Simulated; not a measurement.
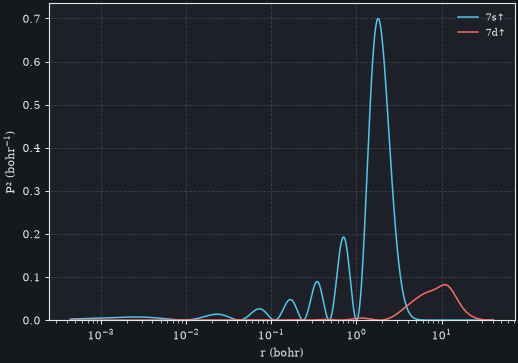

Atomic moscovium (Mc); electrons: [Rn] 5f14 6d10 7s2 7p2.5 7d0.5 (7p: 2.5 up, 0 down, 7d: 0.5 up, 0 down). Computed with the in-house radial solver: scalar-relativistic Kohn-Sham, PW91, spin-polarised, spherical densities, point nucleus.

The plot shows the radial probability densities P² of 7d up and 7s up.

Question: Read the plot.

Answer: 7s up: outer maximum at 1.80 bohr, ⟨r⟩ = 2.04 bohr, 6 nodes, eigenvalue −21.4 eV; 7d up: outer maximum at 10.9 bohr, ⟨r⟩ = 11.6 bohr, 4 nodes, eigenvalue −0.463 eV.

Timing: the run behind this took 0.76 s of wall time on one thread of Arm Neoverse N1. The host was shared with other jobs.
